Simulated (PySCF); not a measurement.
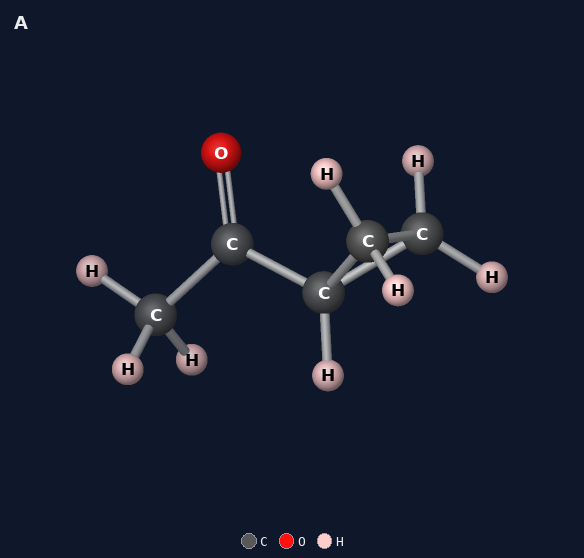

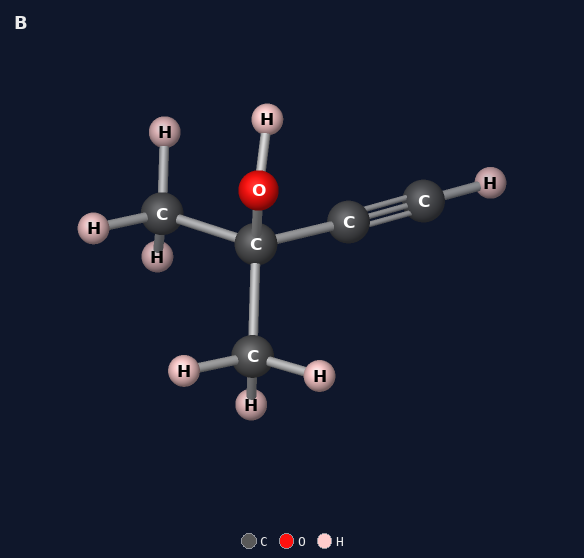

2 stationary structures of one formula. Geometries: PBE0-D3(BJ)/def2-SVP. Electronic energies: PBE0-D3(BJ)/def2-SVP (PySCF 2.14.0), without zero-point energy. No frequency run is at hand to confirm each as a minimum. Each is one conformer, not always the lowest.

Question: How are they related?

Answer: They are constitutional isomers of C5H8O: A `CC(=O)C1CC1`, B `C#CC(C)(C)O`.

Question: Rank them by energy, lowest first.

Answer: A is lowest; B lies 150.6 kJ/mol above it.

Of two timed runs behind this (PBE0-D3(BJ)/def2-SVP geometry optimisation), the shorter needed 23 s of wall time and the longer 43 s, on one thread of AMD EPYC 9R45 or Arm Neoverse V1. Shared hosts.
